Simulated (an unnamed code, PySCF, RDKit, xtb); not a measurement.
**COF: from the formula to a structure**

Task: start from the formula COF (odd number of electrons), draw up candidate structures, narrow them down in stages, and characterise the one that lies lowest at 298.15 K.

Plan: many cheap relaxations first (GFN2-xTB), then density-functional screening, relaxation at PBE0-D3(BJ)/def2-SVP, vibrations and a final energy. The numbers are computed, not measured.

## Step 1: Possible bonding patterns

A program enumerates the bonding patterns with one Lewis structure each (two rings at most, one unusual centre or charged pair), with their diastereomers. O–O, O–halogen and N–halogen bonds and N–N–N chains are not drawn. That gives 1 candidate.

```tsv
label	SMILES	spin
c988	O=[C]F	doublet
```

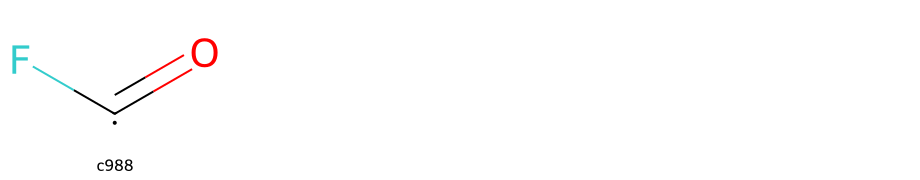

Structural formulas of the candidates.

Candidates are built by distance geometry, with a force field where one applies, in up to four conformers (letters a to d). 2 starts with atoms placed at random are added, to find patterns that the rules miss.

## Step 2: Cheap relaxation of all starts

All 3 starts are relaxed the same way. One of them, c988a (enumerated, embedded by distance geometry and MMFF94), in full:

Contents of start.xyz:

```xyz
3
c988a
C     -0.888738     0.847335     0.550298
F      0.153372     0.088416     1.066238
O     -1.813127     1.427250     0.128917
```

Started as:

```sh
$ xtb start.xyz --gfn 2 --opt --uhf 1
```

The log of the run, shortened:

```text
* xtb version 6.7.1
[...]
          :  # basis functions                  12          :
[...]
          :  # electrons                        17          :
[...]
          :  Hamiltonian                  GFN2-xTB          :
[...]
          :  net charge                          0          :
          :  unpaired electrons                  1          :
[...]
   *** convergence criteria satisfied after 9 iterations ***
[...]
   *** GEOMETRY OPTIMIZATION CONVERGED AFTER 11 ITERATIONS ***
[...]
   *** convergence criteria satisfied after 3 iterations ***
[...]
         ::                     SUMMARY                     ::
         :::::::::::::::::::::::::::::::::::::::::::::::::::::
         :: total energy             -10.831873884560 Eh    ::
         :: gradient norm              0.000687099070 Eh/a0 ::
         :: HOMO-LUMO gap              2.224103259601 eV    ::
         ::.................................................::
         :: SCC energy               -10.892592005363 Eh    ::
         :: -> isotropic ES            0.018240775029 Eh    ::
         :: -> anisotropic ES          0.001380092998 Eh    ::
         :: -> anisotropic XC         -0.003001190681 Eh    ::
         :: -> dispersion             -0.000603877761 Eh    ::
         :: repulsion energy           0.060718120803 Eh    ::
         :: add. restraining           0.000000000000 Eh    ::
         :: total charge              -0.000000000000 e     ::
         :::::::::::::::::::::::::::::::::::::::::::::::::::::
[...]
         9        1.0000           -0.3811008             -10.3703 (HOMO)
        10                         -0.2993665              -8.1462 (LUMO)
[...]
     #   Z          covCN         q      C6AA      α(0)
     1   6          1.640     0.302    24.798     8.089
     2   9          0.784    -0.115    10.399     3.809
     3   8          0.856    -0.187    17.854     5.665
[...]
     #   Z sym  total        # sym  WBO       # sym  WBO       # sym  WBO
 ---------------------------------------------------------------------------
     1   6      3.284 --     3      2.169     2      1.115
     2   9      1.285 --     1      1.115     3      0.169
     3   8      2.338 --     1      2.169     2      0.169
 ---------------------------------------------------------------------------
[...]
molecular dipole:
                 x           y           z       tot (Debye)
 q only:        0.268       0.194      -0.018
   full:        0.296       0.100       0.024       0.796
molecular quadrupole (traceless):
[...]
          | TOTAL ENERGY              -10.831873884560 Eh   |
          | GRADIENT NORM               0.000687099070 Eh/α |
          | HOMO-LUMO GAP               2.224103259601 eV   |
           -------------------------------------------------
[...]
```

## Step 3: The minima found

3 of the 3 relaxations converged; 1 ended on a minimum already found. 2 distinct structures remain:

```tsv
label	start	SMILES after	spin	energy (kcal/mol)	note
c207	random and drawn	O=[C]F	doublet	0.0	
c488	random	[C][O].[F] ‡	doublet	49.7	fell apart
```

‡ marks the bonded skeleton alone, with all bonds drawn single: no Lewis structure was assigned that passes a check against the bond lengths.

GFN2-xTB has no spin polarisation, so it can't rank spin states and is rough for open shells.

## Step 4: Single points on the low minima

A choice of the minima (the low ones first, few conformers of a pattern, up to a cap) and the lowest that fell apart get a single point at r2SCAN-D4/def2-SVP on the tight-binding geometry, and one at HF/STO-3G for comparison. The first, c207:

Contents of input.yaml:

```yaml
crystal:
  periodic: [false, false, false]
  atoms:
    - {symbol: C, position_ang: [1.064472, -0.222783, -0.558187]}
    - {symbol: F, position_ang: [-0.124979, -0.263852, -1.141963]}
    - {symbol: O, position_ang: [1.297887, -0.317545, 0.587620]}
basis:
  gaussian: {orbitals: def2-SVP}
magnetization: {spin_polarized: true, initial_magnetization: 1}
hamiltonian: {xc: {name: r2SCAN}, dispersion: d4}
scf: {lower_state_search: off}
```

Started as:

```sh
$ dft run input.yaml --threads 1 --pin off --max-ram 2610MiB --events-out events.jsonl --progress --plain --runs-dir runs
```

The log of the run, shortened:

```text
Warning: RAYON_NUM_THREADS=1 ignored (pool sized by the plan → 1); use --threads N
Functional definition: r2SCAN
  name "r2SCAN"
[...]
449 factors; their error is unknown
[...]
mean field -5791.67415862 eV, -212.8400995916 hartree, gradient 2.9e-6 eV, S^2 0.755546; 0 other end points of the search recorded, 0 dependent functions left out
reference -5791.67416231 eV, -212.8400997273 hartree; 12, 11 occupied and 30, 31 virtual orbitals, 449 factors
Total energy: -5791.67953595 eV, -212.8402972049 hartree
Checks for a lower state left out: stability, starts, cluster_reference, orbital_swaps, neighbouring_geometries, increment
```

Wall time 1.9 s (1 thread of Arm Neoverse N1, shared host).

Relative energies in kcal/mol, each column from its lowest structure that stays in one piece:

```tsv
label	SMILES	spin	GFN2-xTB	HF/STO-3G	r2SCAN-D4/def2-SVP
c207	O=[C]F	doublet	0.0	0.0	0.0
c488	[C][O].[F] ‡	doublet	49.7	2.0	50.5
```

‡ marks the bonded skeleton alone, with all bonds drawn single: no Lewis structure was assigned that passes a check against the bond lengths.

## Step 5: Relaxing the best candidates

1 candidate is relaxed at PBE0-D3(BJ)/def2-SVP (chosen among the lowest in one piece). The first, c207:

Contents of mol.xyz:

```xyz
3
CFO
C      1.064472    -0.222783    -0.558187
F     -0.124979    -0.263852    -1.141963
O      1.297887    -0.317545     0.587620
```

Contents of job.py:

```python
from pyscf import gto, dft
from pyscf.geomopt.geometric_solver import kernel as optimise

molecule = gto.Mole()
molecule.atom = 'mol.xyz'
molecule.verbose = 3
molecule.charge = 0
molecule.max_memory = 1860
molecule.spin = 1
molecule.basis = 'def2-svp'
molecule.build()

mf = dft.UKS(molecule, xc='pbe0')
mf = mf.density_fit(auxbasis='def2-universal-jkfit')
mf.conv_tol = 1e-10
mf.disp = 'd3bj'
mf.max_cycle = 100
mf.grids.level = 4
converged, mol_eq = optimise(mf, maxsteps=100, convergence_set='GAU_TIGHT')
print('converged:', converged)
print(mol_eq.tostring())

mf.reset(mol_eq)
molecule = mol_eq
mf.kernel()
if not mf.converged:
    mf = mf.newton().run(mf.mo_coeff, mf.mo_occ)
e_final = mf.e_tot
print('E(%s) = %.9f' % ('PBE0', e_final))
```

Started as:

```sh
$ OMP_NUM_THREADS=1 python job.py
```

The log of the run:

```text
#|     Arguments passed to driver run_optimizer():      |#
convergence_set           GAU_TIGHT
maxiter                   100
----------------------------------------------------------
Custom engine selected.
Bonds will be generated from interatomic distances less than 1.20 times sum of covalent radii
9 internal coordinates being used (instead of 9 Cartesians)
Internal coordinate system (atoms numbered from 1):
Distance 1-2
Distance 1-3
Angle 2-1-3
Translation-X 1-3
Translation-Y 1-3
Translation-Z 1-3
Rotation-A 1-3
Rotation-B 1-3
Rotation-C 1-3
> ===== Optimization Info: ====
> Job type: Energy minimization
> Maximum number of optimization cycles: 100
> Initial / maximum trust radius (Angstrom): 0.100 / 0.300
> Convergence Criteria:
> Will converge when all 5 criteria are reached:
>  |Delta-E| < 1.00e-06
>  RMS-Grad  < 1.00e-05
>  Max-Grad  < 1.50e-05
>  RMS-Disp  < 4.00e-05
>  Max-Disp  < 6.00e-05
> === End Optimization Info ===

Geometry optimization cycle 1
Cartesian coordinates (Angstrom)
 Atom        New coordinates             dX        dY        dZ
   C   1.064472  -0.222783  -0.558187   -0.000000  0.000000  0.000000
   F  -0.124979  -0.263852  -1.141963    0.000000  0.000000  0.000000
   O   1.297887  -0.317545   0.587620    0.000000  0.000000  0.000000

WARN: Mole.unit (angstrom) is changed to Bohr

WARN: HOMO -0.200944793894772 >= LUMO -0.200944793894772

converged SCF energy = -212.721274386056  <S^2> = 0.75423643  2S+1 = 2.004232
--------------- DFUKS_Scanner gradients ---------------
         x                y                z
0 C     0.0071168125     0.0014841873    -0.0089277685
1 F    -0.0088294636    -0.0003880322    -0.0035458334
2 O     0.0017152782    -0.0010996944     0.0124667025
----------------------------------------------
cycle 1: E = -212.721274386  dE = -212.721  norm(grad) = 0.0195655
Step    0 : Gradient = 1.130e-02/1.263e-02 (rms/max) Energy = -212.7212743861
Hessian Eigenvalues: 5.00000e-02 5.00000e-02 5.00000e-02 ... 2.50000e-01 6.05517e-01 1.19546e+00

Geometry optimization cycle 2
Cartesian coordinates (Angstrom)
 Atom        New coordinates             dX        dY        dZ
   C   1.060162  -0.223317  -0.556036   -0.004310 -0.000534  0.002151
   F  -0.120147  -0.263558  -1.139640    0.004832  0.000294  0.002323
   O   1.297281  -0.317192   0.583365   -0.000606  0.000353 -0.004255
converged SCF energy = -212.721448702614  <S^2> = 0.75411653  2S+1 = 2.0041123
--------------- DFUKS_Scanner gradients ---------------
         x                y                z
0 C     0.0028214227     0.0001613751     0.0007420403
1 F    -0.0026592320    -0.0001162326    -0.0010973176
2 O    -0.0001593325    -0.0000478977     0.0003487038
----------------------------------------------
cycle 2: E = -212.721448703  dE = -0.000174317  norm(grad) = 0.00412013
Step    1 : Displace = 4.861e-03/5.383e-03 (rms/max) Trust = 1.000e-01 (=) Grad = 2.379e-03/2.922e-03 (rms/max) E (change) = -212.7214487026 (-1.743e-04) Quality = 1.183
Hessian Eigenvalues: 4.99990e-02 5.00000e-02 5.00000e-02 ... 2.43486e-01 4.76443e-01 1.28504e+00

Geometry optimization cycle 3
Cartesian coordinates (Angstrom)
 Atom        New coordinates             dX        dY        dZ
   C   1.058316  -0.223446  -0.555881   -0.001846 -0.000129  0.000155
   F  -0.118610  -0.263372  -1.138946    0.001536  0.000186  0.000693
   O   1.297479  -0.317140   0.582776    0.000197  0.000052 -0.000589
converged SCF energy = -212.721459561469  <S^2> = 0.75409066  2S+1 = 2.0040865
--------------- DFUKS_Scanner gradients ---------------
         x                y                z
0 C     0.0005630672    -0.0000640806     0.0011129874
1 F    -0.0004349652    -0.0000126960    -0.0002727559
2 O    -0.0001252245     0.0000742436    -0.0008467539
----------------------------------------------
cycle 3: E = -212.721459561  dE = -1.08589e-05  norm(grad) = 0.00160057
Step    2 : Displace = 1.489e-03/1.804e-03 (rms/max) Trust = 1.414e-01 (+) Grad = 9.241e-04/1.249e-03 (rms/max) E (change) = -212.7214595615 (-1.086e-05) Quality = 1.124
Hessian Eigenvalues: 4.99817e-02 5.00000e-02 5.00000e-02 ... 2.53744e-01 3.80618e-01 1.35681e+00

Geometry optimization cycle 4
Cartesian coordinates (Angstrom)
 Atom        New coordinates             dX        dY        dZ
   C   1.058090  -0.223399  -0.556163   -0.000225  0.000047 -0.000281
   F  -0.118378  -0.263284  -1.138470    0.000232  0.000088  0.000476
   O   1.297362  -0.317177   0.582831   -0.000117 -0.000037  0.000055
converged SCF energy = -212.721460340238  <S^2> = 0.75409002  2S+1 = 2.0040858
--------------- DFUKS_Scanner gradients ---------------
         x                y                z
0 C     0.0000840965    -0.0000217880     0.0002889625
1 F    -0.0000128242    -0.0000043142    -0.0000054338
2 O    -0.0000684682     0.0000234453    -0.0002901683
----------------------------------------------
cycle 4: E = -212.72146034  dE = -7.78769e-07  norm(grad) = 0.000425081
Step    3 : Displace = 3.587e-04/4.625e-04 (rms/max) Trust = 2.000e-01 (+) Grad = 2.454e-04/3.017e-04 (rms/max) E (change) = -212.7214603402 (-7.788e-07) Quality = 1.162
Hessian Eigenvalues: 4.97409e-02 5.00000e-02 5.00000e-02 ... 2.54887e-01 3.90216e-01 1.10762e+00

Geometry optimization cycle 5
Cartesian coordinates (Angstrom)
 Atom        New coordinates             dX        dY        dZ
   C   1.057978  -0.223370  -0.556152   -0.000112  0.000029  0.000011
   F  -0.118473  -0.263182  -1.138340   -0.000095  0.000103  0.000130
   O   1.297458  -0.317204   0.582952    0.000097 -0.000027  0.000121
converged SCF energy = -212.721460383994  <S^2> = 0.75409113  2S+1 = 2.004087
--------------- DFUKS_Scanner gradients ---------------
         x                y                z
0 C    -0.0000182039    -0.0000016311     0.0000017691
1 F     0.0000113457    -0.0000018944    -0.0000097689
2 O     0.0000096526     0.0000008468     0.0000013217
----------------------------------------------
cycle 5: E = -212.721460384  dE = -4.3756e-08  norm(grad) = 2.57013e-05
Step    4 : Displace = 7.575e-05/9.871e-05 (rms/max) Trust = 2.828e-01 (+) Grad = 1.484e-05/1.836e-05 (rms/max) E (change) = -212.7214603840 (-4.376e-08) Quality = 0.941
Hessian Eigenvalues: 4.67541e-02 5.00000e-02 5.00000e-02 ... 2.67471e-01 3.93852e-01 1.12479e+00

Geometry optimization cycle 6
Cartesian coordinates (Angstrom)
 Atom        New coordinates             dX        dY        dZ
   C   1.057961  -0.223342  -0.556118   -0.000017  0.000029  0.000034
   F  -0.118559  -0.263101  -1.138182   -0.000086  0.000081  0.000158
   O   1.297469  -0.317225   0.582980    0.000010 -0.000021  0.000028
converged SCF energy = -212.721460385079  <S^2> = 0.75409125  2S+1 = 2.0040871
--------------- DFUKS_Scanner gradients ---------------
         x                y                z
0 C     0.0000009233     0.0000013888    -0.0000124046
1 F     0.0000034536    -0.0000033834    -0.0000017363
2 O    -0.0000015957    -0.0000007169     0.0000074282
----------------------------------------------
cycle 6: E = -212.721460385  dE = -1.08554e-09  norm(grad) = 1.55333e-05
Step    5 : Displace = 2.707e-05/3.203e-05 (rms/max) Trust = 3.000e-01 (+) Grad = 8.968e-06/1.252e-05 (rms/max) E (change) = -212.7214603851 (-1.086e-09) Quality = 0.514
Hessian Eigenvalues: 4.67541e-02 5.00000e-02 5.00000e-02 ... 2.67471e-01 3.93852e-01 1.12479e+00
Converged! =D

converged: True
C           1.05796132       -0.22334154       -0.55611768
F          -0.11855888       -0.26310058       -1.13818177
O           1.29746878       -0.31722536        0.58297988

WARN: HOMO -0.197765174798499 >= LUMO -0.1977651747985

converged SCF energy = -212.721460385087  <S^2> = 0.75409114  2S+1 = 2.004087
E(PBE0) = -212.721460385
```

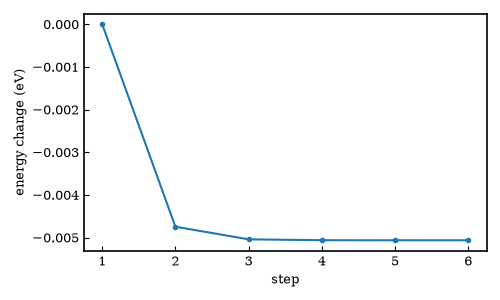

Energy along the run, all evaluated steps.

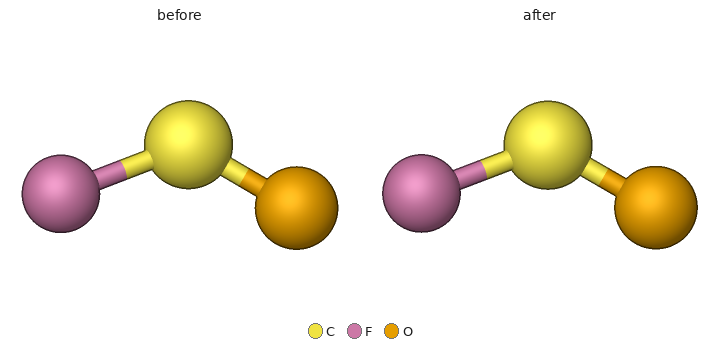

Before and after, at one scale.

After the run. Bond lengths: C1–F2 1.313 Å, C1–O3 1.168 Å. Angles: F2–C1–O3 127.9°.

## Step 6: After refinement

```tsv
label	spin	r2SCAN-D4/def2-SVP (kcal/mol)	PBE0-D3(BJ)/def2-SVP, relaxed (kcal/mol)
c207	doublet	0.0	0.0
```

## Step 7: Are they minima? Harmonic frequencies

The lowest few in one piece go on as finalists. Harmonic vibrations at PBE0-D3(BJ)/def2-SVP test each finalist and give the zero-point energy and the thermal terms. The first, c207:

Contents of input.yaml:

```yaml
crystal:
  periodic: [false, false, false]
  atoms:
    - {symbol: C, position_ang: [1.057961, -0.223342, -0.556118]}
    - {symbol: F, position_ang: [-0.118559, -0.263101, -1.138182]}
    - {symbol: O, position_ang: [1.297469, -0.317225, 0.582980]}
basis:
  gaussian: {orbitals: def2-SVP}
magnetization: {spin_polarized: true, initial_magnetization: 1}
hamiltonian: {xc: {name: PBE0}, dispersion: d3bj}
scf: {lower_state_search: "off"}
phonons: {}
```

Started as:

```sh
$ dft run input.yaml --threads 1 --pin off --max-ram 2610MiB --events-out events.jsonl --progress --plain --runs-dir runs
```

The log of the run, shortened:

```text
Warning: RAYON_NUM_THREADS=1 ignored (pool sized by the plan → 1); use --threads N
Functional definition: PBE0
  name "PBE0"
[...]
444 factors; integrals over basis functions are off by at most 2.5e-4 eV
[...]
mean field -5788.42865124 eV, -212.7208293951 hartree, gradient 5.8e-6 eV, S^2 0.754091; 0 other end points of the search recorded, 0 dependent functions left out
[...]
reference -5788.42866120 eV, -212.7208297614 hartree; 12, 11 occupied and 30, 31 virtual orbitals, 444 factors
[...]
444 factors; integrals over basis functions are off by at most 2.5e-4 eV
mean field -5788.42832950 eV, -212.7208175716 hartree, gradient 2.3e-6 eV, S^2 0.754111; 0 other end points of the search recorded, 0 dependent functions left out
[...]
reference -5788.42833946 eV, -212.7208179377 hartree; 12, 11 occupied and 30, 31 virtual orbitals, 444 factors
[...]
444 factors; integrals over basis functions are off by at most 2.4e-4 eV
[...]
reference -5788.42864285 eV, -212.7208290868 hartree; 12, 11 occupied and 30, 31 virtual orbitals, 444 factors
[...]
444 factors; integrals over basis functions are off by at most 2.5e-4 eV
mean field -5788.42863336 eV, -212.7208287380 hartree, gradient 2.3e-6 eV, S^2 0.754087; 0 other end points of the search recorded, 0 dependent functions left out
[...]
reference -5788.42864332 eV, -212.7208291042 hartree; 12, 11 occupied and 30, 31 virtual orbitals, 444 factors
Total energy: -5788.44644740 eV, -212.7214833920 hartree
Atom 0 at     1.057961    -0.223342    -0.556118 Å, force     0.000210    -0.000174     0.001921 eV/Å
Atom 1 at    -0.118559    -0.263101    -1.138182 Å, force     0.000223     0.000007     0.000115 eV/Å
Atom 2 at     1.297469    -0.317225     0.582980 Å, force    -0.000433     0.000167    -0.002036 eV/Å
Dipole moment:    -0.044929     0.012824    -0.165769 e Å
Vibrations: 659.87 1135.51 2003.30 cm⁻¹, zero-point energy 0.235488 eV
Checks for a lower state left out: stability, starts, cluster_reference, orbital_swaps, neighbouring_geometries, increment
```

Run time: 14 s. Hardware: 1 thread of Arm Neoverse N1, shared host.

## Step 8: Zero-point energy and free-energy terms

At 298.15 K and 1 atm, ideal gas, rigid rotor and harmonic oscillator:

```tsv
label	SMILES	spin	point group	lowest mode (cm⁻¹)	zero-point (kcal/mol)	G − E (kcal/mol)
c207	O=[C]F	doublet	Cs	660	5.4	-9.8
```

## Step 9: Energies at the top level

Each finalist gets a single point at CCSD(T)/def2-TZVPP.

c207, CCSD(T)/def2-TZVPP:

Contents of input.yaml:

```yaml
crystal:
  periodic: [false, false, false]
  atoms:
    - {symbol: C, position_ang: [1.057961, -0.223342, -0.556118]}
    - {symbol: F, position_ang: [-0.118559, -0.263101, -1.138182]}
    - {symbol: O, position_ang: [1.297469, -0.317225, 0.582980]}
basis:
  gaussian:
    orbitals: def2-TZVPP
magnetization:
  spin_polarized: true
  initial_magnetization: 1
correlation:
  method: ccsd_t
  frozen_orbitals: {O: 1, F: 1, C: 1}
scf:
  omitted_lower_state_checks: [cluster_reference]
```

Started as:

```sh
$ dft run input.yaml --threads 1 --pin off --max-ram 2610MiB --events-out events.jsonl --progress --plain --runs-dir runs
```

The log of the run, shortened:

```text
Warning: RAYON_NUM_THREADS=1 ignored (pool sized by the plan → 1); use --threads N
Functional definition: HF
  name "HF"
[...]
625 factors; integrals over basis functions are off by at most 8.9e-4 eV
[...]
mean field -5774.42315559 eV, -212.2061369234 hartree, gradient 2.1e-6 eV, S^2 0.772241; 0 other end points of the search recorded, 0 dependent functions left out
3 core orbitals not correlated: weight in the atoms' cores, before any rotation towards them, 1.000 or more for the frozen orbitals, at most 0.000 for the correlated occupied ones
reference -5774.42315559 eV, -212.2061369234 hartree; 9, 8 occupied and 81, 82 virtual orbitals, 625 factors
second order -16.41700041 eV of doubles, -0.00000000 eV of singles
cycle   1  -15.89641681 eV  change    5.2e-1 eV  update   1.1e-1
[...]
cycle  12  -16.46969014 eV  change    1.4e-6 eV  update   1.3e-5
perturbative correction -0.66978663 eV, -0.0246142046 hartree
Total energy: -5791.56263236 eV, -212.8360010772 hartree
Checks for a lower state left out: cluster_reference
```

Run time: 15 s. Hardware: 1 thread of Arm Neoverse N1, shared host; peak memory 0.48 GiB.

## Step 10: The ranking

Energies in kcal/mol from c207; G adds the thermal terms to the CCSD(T)/def2-TZVPP energy. The columns left of the relaxed level are at the tight-binding geometries.

```tsv
label	SMILES	spin	GFN2-xTB	HF/STO-3G	r2SCAN-D4/def2-SVP	PBE0-D3(BJ)/def2-SVP	HF/def2-TZVPP	MP2/def2-TZVPP	CCSD(T)/def2-TZVPP	G	share at equilibrium	T1
c207	O=[C]F	doublet	0.0	0.0	0.0	0.0	0.0	0.0	0.0	0.0	100.0 %	0.023
```

Lowest found: c207, `O=[C]F`, a doublet of point group Cs. Bond lengths: C1–F2 1.313 Å, C1–O3 1.168 Å. Angles: F2–C1–O3 127.9°.

```xyz
3

C     1.0580   -0.2233   -0.5561
F    -0.1186   -0.2631   -1.1382
O     1.2975   -0.3172    0.5830
```

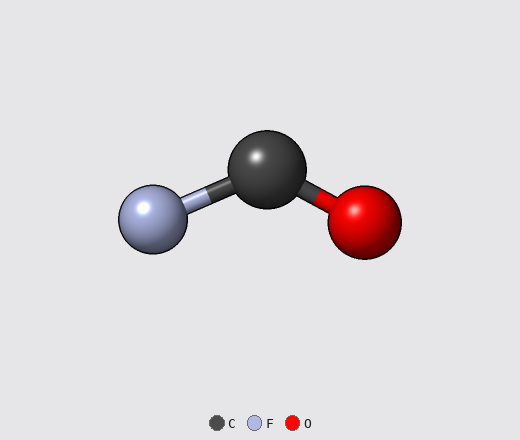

The lowest structure found, seen from a chosen angle (carbon dark grey, fluorine light blue, oxygen red).

[end of part 1 of 2]
